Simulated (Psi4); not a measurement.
# UPBE/def2-TZVPPD run of MgSH (SMILES [Mg][SH])

What is the vertical ionisation energy of MgSH at UPBE/def2-TZVPPD? 

The results are computed with Psi4 1.11.

### Step 1. Starting point

MgSH: 3 atoms, total charge 0, spin state doublet. As SMILES, `[Mg][SH]`. The coordinates come from a PBE0-D4/def2-TZVP relaxation.

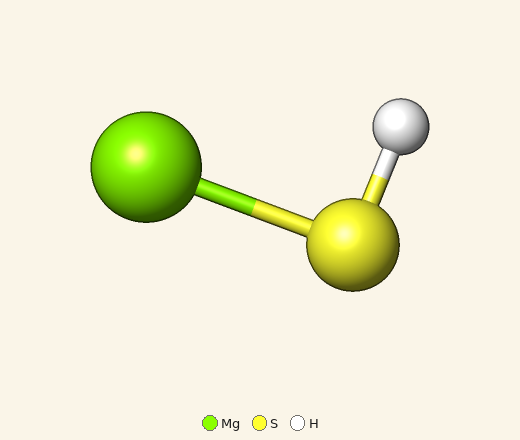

The structure, seen from a chosen angle (magnesium green, sulfur yellow, hydrogen white).

### Step 2. Energy and gradient at UPBE/def2-TZVPPD

job.dat

```
memory 1600 MB

molecule {
  0 2
  Mg     1.366100    -0.566400     0.678300
  S     -0.680600    -0.418400    -0.415200
  H     -0.696400     0.920100    -0.276400
  symmetry c1
}

set basis def2-TZVPPD
set reference uks
set puream true
set e_convergence 1e-09
set d_convergence 1e-08
set scf_type pk
set dft_radial_points 99
set dft_spherical_points 590
set maxiter 200

result, w = gradient("pbe", return_wfn=True)
oeprop(w, "QUADRUPOLE", "MULLIKEN_CHARGES", "LOWDIN_CHARGES")
```

On the command line:

```bash
$ psi4 job.dat job.out -n 1
```

job.out:

```text
[...]
  Running in c1 symmetry.
[...]
  Nuclear repulsion =   52.325487327592249
[...]
  Multiplicity = 2
[...]
  Nalpha       = 15
  Nbeta        = 14
[...]
    Number of basis functions: 103
[...]
   @UKS iter   1:  -598.41857609005774   -1.65803e-01   6.53692e-03 ADIIS/DIIS
[...]
   @UKS iter  12:  -598.60167500178682   -3.67208e-11   7.29588e-09 DIIS
[...]
   @S^2 Observed:                7.510336478E-01
[...]
    Orbital Energies [Eh]
    ---------------------
    Alpha Occupied:
       1A    -88.011760     2A    -46.263661     3A     -7.639320
       4A     -5.660337     5A     -5.656496     6A     -5.652905
       7A     -2.962380     8A     -1.755341     9A     -1.754460
      10A     -1.751079    11A     -0.623940    12A     -0.342486
      13A     -0.262337    14A     -0.211553    15A     -0.168887
    Alpha Virtual:
      16A     -0.068032    17A     -0.059572    18A     -0.024410
      19A      0.005708    20A      0.030340    21A      0.034579
      22A      0.036249    23A      0.042388    24A      0.049697
      25A      0.058062    26A      0.064669    27A      0.073797
[...]
  @UKS Final Energy:  -598.60167500178682
   => Energetics <=
    Nuclear Repulsion Energy =             52.3254873275922492
    One-Electron Energy =                -934.6991757362918634
    Two-Electron Energy =                 326.0056336481586641
    DFT Exchange-Correlation Energy =     -42.2336202412458164
    Empirical Dispersion Energy =           0.0000000000000000
    VV10 Nonlocal Energy =                  0.0000000000000000
    Total Energy =                       -598.6016750017868162
[...]
  -Total Gradient:
     Atom            X                  Y                   Z
    ------   -----------------  -----------------  -----------------
       1       -0.003254582143     0.000117857687    -0.000000000001
       2        0.003600628041     0.004722272548     0.000000000001
       3       -0.000344214538    -0.004840305094     0.000000000000
[...]
 Multipole Moments:
 ------------------------------------------------------------------------------------
     Multipole            Electronic (a.u.)      Nuclear  (a.u.)        Total (a.u.)
 ------------------------------------------------------------------------------------
 L = 1.  Multiply by 2.5417464519 to convert [e a0] to [Debye]
 Dipole X            :          1.9101377           -0.8746283            1.0355094
 Dipole Y            :         -1.1844325            1.2965257            0.1120931
 Dipole Z            :         -0.0000000           -0.0000000           -0.0000000
 Magnitude           :                                                    1.0415587
 L = 2.  Multiply by 1.3450342976 to convert [e a0^2] to [Debye ang]
 Quadrupole XX       :       -155.5311748          134.9396160          -20.5915588
 Quadrupole XY       :         12.5819230          -13.0636927           -0.4817697
[...]
  Mulliken Charges: (a.u.)
   Center  Symbol    Alpha    Beta     Spin     Total
       1    MG     6.26366  5.39461  0.86905  0.34172
       2     S     8.33964  8.20505  0.13459 -0.54469
       3     H     0.39670  0.40034 -0.00364  0.20296
   Total alpha = 15.00000, Total beta = 14.00000, Total charge =  0.00000
  Lowdin Charges: (a.u.)
   Center  Symbol    Alpha    Beta     Spin     Total
       1    MG     6.21051  5.43901  0.77150  0.35047
       2     S     8.06194  7.84058  0.22136  0.09748
       3     H     0.72755  0.72041  0.00714 -0.44796
[...]
```

Run time: 17 s. Hardware: 1 thread of Intel Xeon Platinum 8488C (Sapphire Rapids), shared host; peak memory 0.63 GiB.

### Step 3. The singlet cation, same level

hmgs.xyz

```xyz
3
HMgS
Mg     1.366100    -0.566400     0.678300
S     -0.680600    -0.418400    -0.415200
H     -0.696400     0.920100    -0.276400
```

job.py

```python
import psi4

psi4.set_memory('1600 MB')
psi4.set_num_threads(1)
psi4.set_output_file('psi4.out', False)

with open('hmgs.xyz') as f:
    atoms = ''.join(f.readlines()[2:])
geom = psi4.geometry('1 1\n' + atoms + 'symmetry c1\nno_reorient\nno_com')

psi4.set_options({
    'reference': 'rks',
    'puream': True,
    'e_convergence': 1e-09,
    'd_convergence': 1e-08,
    'scf_type': 'pk',
    'dft_radial_points': 99,
    'dft_spherical_points': 590,
})

energy_value, wavefunction = psi4.gradient("pbe/def2-TZVPPD", return_wfn=True)
psi4.oeprop(wavefunction, "DIPOLE", "LOWDIN_CHARGES", "QUADRUPOLE")
print('gradient / Eh bohr^-1')
print(energy_value.np.round(6))
print(f'energy = {wavefunction.energy():.10f} Eh')
```

On the command line:

```bash
$ python job.py
```

psi4.out:

```text
[...]
  Running in c1 symmetry.
[...]
  Nuclear repulsion =   52.325487327592256
[...]
  Multiplicity = 1
[...]
  Nalpha       = 14
  Nbeta        = 14
[...]
    Number of basis functions: 103
[...]
   @RKS iter   1:  -598.16426189100298    8.85093e-02   6.12251e-03 DIIS/ADIIS
[...]
   @RKS iter  13:  -598.33225433475002   -2.61480e-12   6.95721e-10 DIIS
[...]
    Orbital Energies [Eh]
    ---------------------
    Doubly Occupied:
       1A    -88.230188     2A    -46.559111     3A     -7.855551
       4A     -5.875907     5A     -5.874938     6A     -5.867769
       7A     -3.251019     8A     -2.042977     9A     -2.041892
      10A     -2.039910    11A     -0.826938    12A     -0.539367
      13A     -0.468439    14A     -0.407088
[...]
  @RKS Final Energy:  -598.33225433475002
   => Energetics <=
    Nuclear Repulsion Energy =             52.3254873275922563
    One-Electron Energy =                -927.7826010675880752
    Two-Electron Energy =                 319.1329082220244118
    DFT Exchange-Correlation Energy =     -42.0080488167786186
    Empirical Dispersion Energy =           0.0000000000000000
    VV10 Nonlocal Energy =                  0.0000000000000000
    Total Energy =                       -598.3322543347500186
[...]
  -Total Gradient:
     Atom            X                  Y                   Z
    ------   -----------------  -----------------  -----------------
       1        0.012332254917    -0.001002887685     0.006576577049
       2       -0.012244420720     0.008116873464    -0.005745708422
       3       -0.000085645025    -0.007113925955    -0.000829674996
[...]
 Multipole Moments:
 ------------------------------------------------------------------------------------
     Multipole            Electronic (a.u.)      Nuclear  (a.u.)        Total (a.u.)
 ------------------------------------------------------------------------------------
 L = 1.  Multiply by 2.5417464519 to convert [e a0] to [Debye]
 Dipole X            :         -5.8552485            9.0842914            3.2290430
 Dipole Y            :         22.8839314          -23.7559361           -0.8720047
 Dipole Z            :         -0.6507366            2.3054659            1.6547292
 Magnitude           :                                                    3.7316537
 L = 2.  Multiply by 1.3450342976 to convert [e a0^2] to [Debye ang]
 Quadrupole XX       :       -111.1273445          108.1717862           -2.9555583
 Quadrupole XY       :         14.6539014          -19.1753950           -4.5214935
[...]
```

The script printed:

```text
gradient / Eh bohr^-1
[[ 1.2332e-02 -1.0030e-03  6.5770e-03]
 [-1.2244e-02  8.1170e-03 -5.7460e-03]
 [-8.6000e-05 -7.1140e-03 -8.3000e-04]]
energy = -598.3322543348 Eh
```

It took 14 s on 1 thread of Intel Xeon Platinum 8488C (Sapphire Rapids), shared host; peak memory 0.63 GiB.

### Step 4. What came out

Level: UPBE/def2-TZVPPD.

| quantity | value |
| --- | --- |
| doublet MgSH: total energy | -598.60168 Eh |
| doublet MgSH: dipole moment | 2.65 D |
| doublet MgSH: HOMO energy (highest over α and β) | -4.60 eV |
| doublet MgSH: LUMO energy (lowest over α and β) | -3.39 eV |
| doublet MgSH: ⟨S²⟩ | 0.751 |
| doublet MgSH: largest force on an atom | 0.305 eV/Å |
| singlet cation: total energy | -598.33225 Eh |
| singlet cation: HOMO energy | -11.08 eV |
| singlet cation: LUMO energy | -9.91 eV |
| singlet cation: HOMO–LUMO gap | 1.16 eV |
| singlet cation: largest force on an atom | 0.811 eV/Å |
| vertical ionisation energy (to the singlet cation) | 7.331 eV |

In words: Removing an electron at fixed nuclei costs 7.33 eV (169 kcal/mol). The largest force (doublet MgSH) is 0.31 eV/Å: the shape isn't a stationary point for this species at this level. Only the singlet of the ionised species was computed; a triplet could lie lower. Mulliken charges (doublet MgSH) run from -0.54 on S2 to +0.34 on Mg1; in a basis this large or diffuse they mean little.
